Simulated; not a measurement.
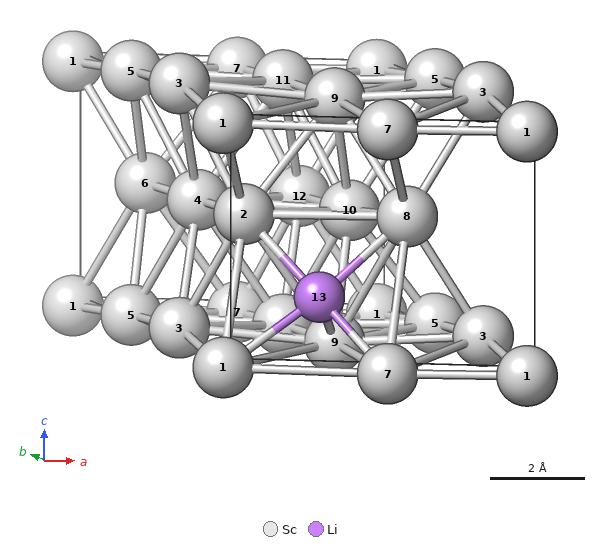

The structure as given in the input (ball-and-stick view of the cell of the calculation, seen slightly off an axis; atoms are numbered from 1 in the order of the input). An atom can appear more than once, as a periodic image.

# Run report: LiSc₁₂, molecular dynamics (part 1 of 5)

System: LiSc₁₂ (defect cell, 13 atoms in the cell).
Method: DFT PBE, scalar-relativistic, plane waves, PAW, no spin polarisation.

It belongs to a series of runs on one base structure; here: dynamics from the start. Figures and captions count atoms from 1; the log counts them from 0 in places.

## Input file
```yaml
accuracy: low
crystal:
  lattice:
    - [6.62, 0.0, 0.0]
    - [-4.965, 8.599632, 0.0]
    - [0.0, 0.0, 5.27614]
  atoms:
    - { symbol: Sc, position: [-0.03333971, -0.0170055, -0.03383617] }
    - { symbol: Sc, position: [0.16210702, 0.23972479, 0.53600578] }
    - { symbol: Sc, position: [-0.00840365, 0.32515623, 0.0431376] }
    - { symbol: Sc, position: [0.16533213, 0.55535371, 0.51469688] }
    - { symbol: Sc, position: [0.00319071, 0.66882592, 0.00892591] }
    - { symbol: Sc, position: [0.14407995, 0.85995054, 0.50561022] }
    - { symbol: Sc, position: [0.50400318, -0.02478375, -0.03906367] }
    - { symbol: Sc, position: [0.69865751, 0.23806132, 0.54476864] }
    - { symbol: Sc, position: [0.52485707, 0.37041321, -0.01014358] }
    - { symbol: Sc, position: [0.66525128, 0.55474314, 0.48891455] }
    - { symbol: Sc, position: [0.50123318, 0.66670011, -0.01237359] }
    - { symbol: Sc, position: [0.66959427, 0.89440386, 0.46165543] }
    - { symbol: Li, position: [0.34894486, 0.11632603, 0.2336267] }
basis:
  ecutwfc: 420.0
kpoints:
  mp_grid: { grid: [3, 2, 3] }
hamiltonian:
  xc: pbe
scf:
  occupations: { method: fermi_dirac, width: 0.05 }
  lower_state_search: "off"
md:
  timestep: 1
  n_steps: 140
  ensemble: nve
  temperature: 2400.0
  initial_velocities: maxwell_boltzmann
  seed: 569630
```

Run on 2 threads of Arm Neoverse V1, 24 GiB of memory available, shared host.

Run as:
```bash
dft run input.yaml --threads 2 --pin off --max-ram 5120MiB --backend cpu --events-out ev --progress --plain --runs-dir out
```

## What the program printed
```
Warning: md: disabling space-group detection — thermal motion breaks the input geometry's symmetry, so no spatial operation reduces the k-mesh or symmetrises the density; time reversal is kept, so that k and −k are solved as one point where they differ and the mesh holds both, and exact exchange and, on two spinor components, a DFT+U term hold to it where the run has them: on two components no moment then forms, and a state that bears one, which a typed moment (crystal.atoms[].spin; refused beside efield: under a hybrid functional) reaches, can lie lower, under hf by electronvolts; crystal.symmetry.detect: false (a key that needs symmetry detection or time reversal refuses this as the deck is read) with time_reversal: false beside it drops time reversal too
Engine: dft, aarch64-unknown-linux-gnu
Pseudopotentials: kind: paw
Pseudopotential: Sc, paw, valence charge 11, recommended cutoff 420 eV (normal), Sc.paw
Pseudopotential: Li, paw, valence charge 3, recommended cutoff 420 eV (normal), Li.paw
Functional definition: PBE
  parameter kappa = 0.804
  parameter beta = 0.06672455060314922
  exchange = pbe_x(kappa = kappa, mu = beta*pi^2/3)
  correlation = pbe_c(beta = beta)
Crystal: 13 atoms, lattice volume = 300.368 Å³
Basis set: ecut = 420 eV, 5855 PW (Γ), exchange–correlation on 90×144×72 points (8 copies of the dense FFT grid, shifted against one another)
Bands: 81, of which v1, the nominal top of the filled ones, is band 68 counted from 1 (67 counted from 0)
Symmetry: 1 space group operations
k-points: 10 of 18 (time reversal used)
Non-local potential: Sc, projectors of the file, l = 0: 3, l = 1: 2, l = 2: 3, l = 3: 1
Non-local potential: Li, projectors of the file, l = 0: 3, l = 1: 2, l = 2: 1
PAW form: soft (Blöchl's): semilocal exchange-correlation on the pseudo side does not see the compensation charge
PAW one-centre angular grid: Sc, 590 points (default); XC on 64 Gauss nodes
PAW one-centre angular grid: Li, 110 points (default); XC on 64 Gauss nodes
Initial density: superposition of atomic densities (neutral atoms: chi_scale 0, normalization atom), corrected by the library's trained network
Initial wavefunctions: pseudopotential atomic-orbital guess
Functional: x = pbe(κ = 0.804, μ = 0.2195149727645171), c = pbe(β = 0.06672455060314922)
SCF iter   1: F=—  HF=-25832.571595 eV  |F-HF|=—  |Δ(HF+E_count)|=         —  Δρ=4.20e-3  dr2=1.34e-1  ethr=1.77e-3  ⟨swp⟩=7.8  Hψ=3653  notcnv=0
preconditioner: auto → Kerker (q_TF=auto, 2.388 Å⁻¹)  [metal: Δε(μ)=0.009 eV  Ē_g=2.047 eV  σ=0.050 eV  W_gap=0.05  n_scr=66 (ndim 8)  ℏωp=13.0 eV  f_vac=0.000  D(μ)=22.50/eV (n_scr^D=236)]
SCF iter   2: F=—  HF=-25832.568581 eV  |F-HF|=—  |Δ(HF+E_count)|=   3.01e-3  Δρ=2.37e-3  dr2=2.42e-2  ethr=9.95e-5  ⟨swp⟩=1.7  Hψ=954  notcnv=0  defer=2
SCF iter   3: F=—  HF=-25832.567834 eV  |F-HF|=—  |Δ(HF+E_count)|=   7.47e-4  Δρ=7.27e-4  dr2=3.44e-3  ethr=1.79e-5  ⟨swp⟩=1.9  Hψ=874  notcnv=0
SCF iter   4: F=—  HF=-25832.567651 eV  |F-HF|=—  |Δ(HF+E_count)|=   1.83e-4  Δρ=1.66e-4  dr2=1.09e-4  ethr=2.55e-6  ⟨swp⟩=2.0  Hψ=914  notcnv=0
SCF iter   5: F=—  HF=-25832.567649 eV  |F-HF|=—  |Δ(HF+E_count)|=   1.35e-6  Δρ=5.20e-5  dr2=1.17e-5  ethr=8.09e-8  ⟨swp⟩=2.0  Hψ=998  notcnv=0
SCF iter   6: F=—  HF=-25832.567686 eV  |F-HF|=—  |Δ(HF+E_count)|=   3.65e-5  Δρ=1.46e-5  dr2=1.08e-6  ethr=8.68e-9  ⟨swp⟩=2.0  Hψ=974  notcnv=0
SCF iter   7: F=—  HF=-25832.567686 eV  |F-HF|=—  |Δ(HF+E_count)|=   2.79e-8  Δρ=4.00e-6  dr2=8.73e-8  ethr=8.02e-10  ⟨swp⟩=2.0  Hψ=979  notcnv=0
SCF iter   8: F=-25832.567686 eV  HF=-25832.567686 eV  |F-HF|=6.30e-9  |Δ(HF+E_count)|=   5.21e-9  Δρ=1.31e-6  dr2=8.25e-9  ethr=9.63e-12  ⟨swp⟩=4.0  Hψ=2397  notcnv=0
SCF 1 converged in 8 iterations: F = -25832.567686 eV  dr2 = 8.25e-9
  greatest PAW one-centre occupation: 1.000 electrons in one spin orbital (limit 2), on the Li atom at site 12 (counted from 0), in its partial waves of l = 0
md step     0: t =     0.00 fs  T =  2400.0 K  F+E_penalty+E_count = -25832.56768575 eV  E_kin = 3.722688 eV  conserved = -25828.84499778 eV  (8 SCF iters)
Initial density: handed on by an earlier stage of this run
Initial wavefunctions: those handed on with the density
iter 1 solved again at ethr=4.19e-5 eV; its pass at ethr=3.10e-3 eV (dr2=5.66e-2 eV) is discarded
SCF iter   1: F=—  HF=-25832.566590 eV  |F-HF|=—  |Δ(HF+E_count)|=         —  Δρ=1.62e-3  dr2=5.82e-2  ethr=4.19e-5  ⟨swp⟩=1.0  Hψ=3688  notcnv=0
preconditioner: auto → Kerker (q_TF=auto, 2.388 Å⁻¹)  [metal: Δε(μ)=0.013 eV  Ē_g=2.042 eV  σ=0.050 eV  W_gap=0.06  n_scr=66 (ndim 8)  ℏωp=13.0 eV  f_vac=0.000  D(μ)=22.44/eV (n_scr^D=236)]
SCF iter   2: F=—  HF=-25832.563739 eV  |F-HF|=—  |Δ(HF+E_count)|=   2.85e-3  Δρ=5.66e-4  dr2=5.93e-3  ethr=4.19e-5  ⟨swp⟩=1.0  Hψ=810  notcnv=0
SCF iter   3: F=—  HF=-25832.563258 eV  |F-HF|=—  |Δ(HF+E_count)|=   4.81e-4  Δρ=1.73e-4  dr2=2.23e-4  ethr=4.39e-6  ⟨swp⟩=1.3  Hψ=813  notcnv=0
SCF iter   4: F=—  HF=-25832.563230 eV  |F-HF|=—  |Δ(HF+E_count)|=   2.79e-5  Δρ=3.40e-5  dr2=6.08e-6  ethr=1.65e-7  ⟨swp⟩=2.0  Hψ=1006  notcnv=0
SCF iter   5: F=—  HF=-25832.563265 eV  |F-HF|=—  |Δ(HF+E_count)|=   3.47e-5  Δρ=1.29e-5  dr2=1.06e-6  ethr=4.51e-9  ⟨swp⟩=2.0  Hψ=988  notcnv=0
SCF iter   6: F=—  HF=-25832.563264 eV  |F-HF|=—  |Δ(HF+E_count)|=   7.44e-8  Δρ=3.26e-6  dr2=6.49e-8  ethr=7.82e-10  ⟨swp⟩=2.0  Hψ=955  notcnv=0
SCF iter   7: F=-25832.563264 eV  HF=-25832.563264 eV  |F-HF|=2.02e-9  |Δ(HF+E_count)|=   4.47e-9  Δρ=7.38e-7  dr2=3.00e-9  ethr=9.63e-12  ⟨swp⟩=4.0  Hψ=2356  notcnv=0
SCF 2 converged in 7 iterations: F = -25832.563264 eV  dr2 = 3.00e-9
md step     1: t =     1.00 fs  T =  2397.2 K  F+E_penalty+E_count = -25832.56326445 eV  E_kin = 3.718274 eV  conserved = -25828.84499090 eV  (7 SCF iters)
[... from here on the SCF iterations and repeated set-up lines of each step are left out, up to the last step ...]
SCF 3 converged in 7 iterations: F = -25832.551914 eV  dr2 = 3.24e-9
md step     2: t =     2.00 fs  T =  2389.8 K  F+E_penalty+E_count = -25832.55191423 eV  E_kin = 3.706932 eV  conserved = -25828.84498188 eV  (7 SCF iters)
md step     3: t =     3.00 fs  T =  2378.2 K  F+E_penalty+E_count = -25832.53377507 eV  E_kin = 3.688805 eV  conserved = -25828.84497048 eV  (7 SCF iters)
md step     4: t =     4.00 fs  T =  2362.2 K  F+E_penalty+E_count = -25832.50902672 eV  E_kin = 3.664070 eV  conserved = -25828.84495693 eV  (7 SCF iters)
md step     5: t =     5.00 fs  T =  2342.1 K  F+E_penalty+E_count = -25832.47788533 eV  E_kin = 3.632945 eV  conserved = -25828.84494066 eV  (3 SCF iters)
md step     6: t =     6.00 fs  T =  2318.1 K  F+E_penalty+E_count = -25832.44060000 eV  E_kin = 3.595677 eV  conserved = -25828.84492252 eV  (3 SCF iters)
md step     7: t =     7.00 fs  T =  2290.3 K  F+E_penalty+E_count = -25832.39744952 eV  E_kin = 3.552546 eV  conserved = -25828.84490323 eV  (3 SCF iters)
md step     8: t =     8.00 fs  T =  2258.9 K  F+E_penalty+E_count = -25832.34873906 eV  E_kin = 3.503857 eV  conserved = -25828.84488200 eV  (2 SCF iters)
md step     9: t =     9.00 fs  T =  2224.2 K  F+E_penalty+E_count = -25832.29479717 eV  E_kin = 3.449937 eV  conserved = -25828.84485979 eV  (3 SCF iters)
md step    10: t =    10.00 fs  T =  2186.2 K  F+E_penalty+E_count = -25832.23597282 eV  E_kin = 3.391136 eV  conserved = -25828.84483725 eV  (7 SCF iters)
md step    11: t =    11.00 fs  T =  2145.4 K  F+E_penalty+E_count = -25832.17263269 eV  E_kin = 3.327819 eV  conserved = -25828.84481332 eV  (3 SCF iters)
md step    12: t =    12.00 fs  T =  2101.9 K  F+E_penalty+E_count = -25832.10515849 eV  E_kin = 3.260370 eV  conserved = -25828.84478830 eV  (3 SCF iters)
md step    13: t =    13.00 fs  T =  2056.1 K  F+E_penalty+E_count = -25832.03394447 eV  E_kin = 3.189181 eV  conserved = -25828.84476303 eV  (2 SCF iters)
md step    14: t =    14.00 fs  T =  2008.0 K  F+E_penalty+E_count = -25831.95939485 eV  E_kin = 3.114658 eV  conserved = -25828.84473731 eV  (3 SCF iters)
md step    15: t =    15.00 fs  T =  1958.1 K  F+E_penalty+E_count = -25831.88192119 eV  E_kin = 3.037210 eV  conserved = -25828.84471103 eV  (2 SCF iters)
md step    16: t =    16.00 fs  T =  1906.5 K  F+E_penalty+E_count = -25831.80193966 eV  E_kin = 2.957255 eV  conserved = -25828.84468465 eV  (3 SCF iters)
md step    17: t =    17.00 fs  T =  1853.6 K  F+E_penalty+E_count = -25831.71986823 eV  E_kin = 2.875210 eV  conserved = -25828.84465872 eV  (2 SCF iters)
md step    18: t =    18.00 fs  T =  1799.7 K  F+E_penalty+E_count = -25831.63612374 eV  E_kin = 2.791491 eV  conserved = -25828.84463313 eV  (2 SCF iters)
md step    19: t =    19.00 fs  T =  1744.9 K  F+E_penalty+E_count = -25831.55111891 eV  E_kin = 2.706511 eV  conserved = -25828.84460777 eV  (2 SCF iters)
md step    20: t =    20.00 fs  T =  1689.5 K  F+E_penalty+E_count = -25831.46525937 eV  E_kin = 2.620676 eV  conserved = -25828.84458310 eV  (7 SCF iters)
md step    21: t =    21.00 fs  T =  1633.9 K  F+E_penalty+E_count = -25831.37894092 eV  E_kin = 2.534382 eV  conserved = -25828.84455898 eV  (3 SCF iters)
md step    22: t =    22.00 fs  T =  1578.2 K  F+E_penalty+E_count = -25831.29254682 eV  E_kin = 2.448011 eV  conserved = -25828.84453535 eV  (3 SCF iters)
md step    23: t =    23.00 fs  T =  1522.7 K  F+E_penalty+E_count = -25831.20644551 eV  E_kin = 2.361933 eV  conserved = -25828.84451288 eV  (2 SCF iters)
md step    24: t =    24.00 fs  T =  1467.6 K  F+E_penalty+E_count = -25831.12098844 eV  E_kin = 2.276497 eV  conserved = -25828.84449167 eV  (3 SCF iters)
md step    25: t =    25.00 fs  T =  1413.2 K  F+E_penalty+E_count = -25831.03650840 eV  E_kin = 2.192037 eV  conserved = -25828.84447161 eV  (2 SCF iters)
md step    26: t =    26.00 fs  T =  1359.6 K  F+E_penalty+E_count = -25830.95331796 eV  E_kin = 2.108865 eV  conserved = -25828.84445286 eV  (3 SCF iters)
md step    27: t =    27.00 fs  T =  1307.0 K  F+E_penalty+E_count = -25830.87170837 eV  E_kin = 2.027273 eV  conserved = -25828.84443565 eV  (2 SCF iters)
md step    28: t =    28.00 fs  T =  1255.6 K  F+E_penalty+E_count = -25830.79194872 eV  E_kin = 1.947529 eV  conserved = -25828.84441998 eV  (2 SCF iters)
md step    29: t =    29.00 fs  T =  1205.5 K  F+E_penalty+E_count = -25830.71428536 eV  E_kin = 1.869880 eV  conserved = -25828.84440561 eV  (3 SCF iters)
md step    30: t =    30.00 fs  T =  1156.9 K  F+E_penalty+E_count = -25830.63894171 eV  E_kin = 1.794549 eV  conserved = -25828.84439265 eV  (7 SCF iters)
md step    31: t =    31.00 fs  T =  1110.0 K  F+E_penalty+E_count = -25830.56611843 eV  E_kin = 1.721737 eV  conserved = -25828.84438109 eV  (2 SCF iters)
md step    32: t =    32.00 fs  T =  1064.8 K  F+E_penalty+E_count = -25830.49599382 eV  E_kin = 1.651623 eV  conserved = -25828.84437057 eV  (3 SCF iters)
md step    33: t =    33.00 fs  T =  1021.4 K  F+E_penalty+E_count = -25830.42872468 eV  E_kin = 1.584363 eV  conserved = -25828.84436137 eV  (2 SCF iters)
md step    34: t =    34.00 fs  T =   980.0 K  F+E_penalty+E_count = -25830.36444743 eV  E_kin = 1.520094 eV  conserved = -25828.84435366 eV  (3 SCF iters)
md step    35: t =    35.00 fs  T =   940.6 K  F+E_penalty+E_count = -25830.30327930 eV  E_kin = 1.458932 eV  conserved = -25828.84434708 eV  (2 SCF iters)
md step    36: t =    36.00 fs  T =   903.2 K  F+E_penalty+E_count = -25830.24531982 eV  E_kin = 1.400978 eV  conserved = -25828.84434166 eV  (2 SCF iters)
md step    37: t =    37.00 fs  T =   868.0 K  F+E_penalty+E_count = -25830.19065238 eV  E_kin = 1.346315 eV  conserved = -25828.84433725 eV  (3 SCF iters)
md step    38: t =    38.00 fs  T =   834.9 K  F+E_penalty+E_count = -25830.13934550 eV  E_kin = 1.295012 eV  conserved = -25828.84433349 eV  (2 SCF iters)
md step    39: t =    39.00 fs  T =   804.0 K  F+E_penalty+E_count = -25830.09145412 eV  E_kin = 1.247124 eV  conserved = -25828.84433057 eV  (2 SCF iters)
md step    40: t =    40.00 fs  T =   775.4 K  F+E_penalty+E_count = -25830.04702063 eV  E_kin = 1.202692 eV  conserved = -25828.84432857 eV  (7 SCF iters)
md step    41: t =    41.00 fs  T =   749.0 K  F+E_penalty+E_count = -25830.00607560 eV  E_kin = 1.161748 eV  conserved = -25828.84432736 eV  (3 SCF iters)
md step    42: t =    42.00 fs  T =   724.8 K  F+E_penalty+E_count = -25829.96863826 eV  E_kin = 1.124312 eV  conserved = -25828.84432675 eV  (2 SCF iters)
md step    43: t =    43.00 fs  T =   703.0 K  F+E_penalty+E_count = -25829.93471678 eV  E_kin = 1.090390 eV  conserved = -25828.84432673 eV  (3 SCF iters)
md step    44: t =    44.00 fs  T =   683.4 K  F+E_penalty+E_count = -25829.90430814 eV  E_kin = 1.059980 eV  conserved = -25828.84432769 eV  (2 SCF iters)
md step    45: t =    45.00 fs  T =   666.0 K  F+E_penalty+E_count = -25829.87739808 eV  E_kin = 1.033068 eV  conserved = -25828.84432959 eV  (2 SCF iters)
md step    46: t =    46.00 fs  T =   650.9 K  F+E_penalty+E_count = -25829.85396078 eV  E_kin = 1.009629 eV  conserved = -25828.84433202 eV  (3 SCF iters)
md step    47: t =    47.00 fs  T =   638.0 K  F+E_penalty+E_count = -25829.83395854 eV  E_kin = 0.989623 eV  conserved = -25828.84433506 eV  (2 SCF iters)
md step    48: t =    48.00 fs  T =   627.3 K  F+E_penalty+E_count = -25829.81734144 eV  E_kin = 0.973003 eV  conserved = -25828.84433888 eV  (3 SCF iters)
md step    49: t =    49.00 fs  T =   618.7 K  F+E_penalty+E_count = -25829.80404710 eV  E_kin = 0.959703 eV  conserved = -25828.84434382 eV  (2 SCF iters)
md step    50: t =    50.00 fs  T =   612.2 K  F+E_penalty+E_count = -25829.79400062 eV  E_kin = 0.949651 eV  conserved = -25828.84434973 eV  (7 SCF iters)
md step    51: t =    51.00 fs  T =   607.8 K  F+E_penalty+E_count = -25829.78711475 eV  E_kin = 0.942759 eV  conserved = -25828.84435611 eV  (3 SCF iters)
md step    52: t =    52.00 fs  T =   605.3 K  F+E_penalty+E_count = -25829.78329022 eV  E_kin = 0.938927 eV  conserved = -25828.84436301 eV  (2 SCF iters)
md step    53: t =    53.00 fs  T =   604.8 K  F+E_penalty+E_count = -25829.78241641 eV  E_kin = 0.938046 eV  conserved = -25828.84437059 eV  (3 SCF iters)
md step    54: t =    54.00 fs  T =   606.0 K  F+E_penalty+E_count = -25829.78437220 eV  E_kin = 0.939993 eV  conserved = -25828.84437895 eV  (2 SCF iters)
md step    55: t =    55.00 fs  T =   609.0 K  F+E_penalty+E_count = -25829.78902717 eV  E_kin = 0.944639 eV  conserved = -25828.84438790 eV  (2 SCF iters)
md step    56: t =    56.00 fs  T =   613.7 K  F+E_penalty+E_count = -25829.79624296 eV  E_kin = 0.951846 eV  conserved = -25828.84439714 eV  (3 SCF iters)
md step    57: t =    57.00 fs  T =   619.9 K  F+E_penalty+E_count = -25829.80587487 eV  E_kin = 0.961468 eV  conserved = -25828.84440658 eV  (2 SCF iters)
md step    58: t =    58.00 fs  T =   627.5 K  F+E_penalty+E_count = -25829.81777343 eV  E_kin = 0.973357 eV  conserved = -25828.84441618 eV  (3 SCF iters)
md step    59: t =    59.00 fs  T =   636.5 K  F+E_penalty+E_count = -25829.83178620 eV  E_kin = 0.987360 eV  conserved = -25828.84442613 eV  (2 SCF iters)
md step    60: t =    60.00 fs  T =   646.8 K  F+E_penalty+E_count = -25829.84775934 eV  E_kin = 1.003323 eV  conserved = -25828.84443630 eV  (7 SCF iters)
md step    61: t =    61.00 fs  T =   658.3 K  F+E_penalty+E_count = -25829.86553915 eV  E_kin = 1.021093 eV  conserved = -25828.84444600 eV  (3 SCF iters)
md step    62: t =    62.00 fs  T =   670.8 K  F+E_penalty+E_count = -25829.88497346 eV  E_kin = 1.040518 eV  conserved = -25828.84445504 eV  (2 SCF iters)
md step    63: t =    63.00 fs  T =   684.3 K  F+E_penalty+E_count = -25829.90591271 eV  E_kin = 1.061449 eV  conserved = -25828.84446386 eV  (3 SCF iters)
md step    64: t =    64.00 fs  T =   698.7 K  F+E_penalty+E_count = -25829.92821065 eV  E_kin = 1.083738 eV  conserved = -25828.84447279 eV  (2 SCF iters)
md step    65: t =    65.00 fs  T =   713.8 K  F+E_penalty+E_count = -25829.95172494 eV  E_kin = 1.107244 eV  conserved = -25828.84448143 eV  (3 SCF iters)
md step    66: t =    66.00 fs  T =   729.7 K  F+E_penalty+E_count = -25829.97631734 eV  E_kin = 1.131828 eV  conserved = -25828.84448961 eV  (2 SCF iters)
md step    67: t =    67.00 fs  T =   746.1 K  F+E_penalty+E_count = -25830.00185347 eV  E_kin = 1.157356 eV  conserved = -25828.84449755 eV  (2 SCF iters)
md step    68: t =    68.00 fs  T =   763.1 K  F+E_penalty+E_count = -25830.02820250 eV  E_kin = 1.183697 eV  conserved = -25828.84450534 eV  (2 SCF iters)
```

The PBE dynamics run behind this (13 atoms in its input) took 18 min on 2 threads of Arm Neoverse V1. The machine was shared with other jobs. The program was a development build.
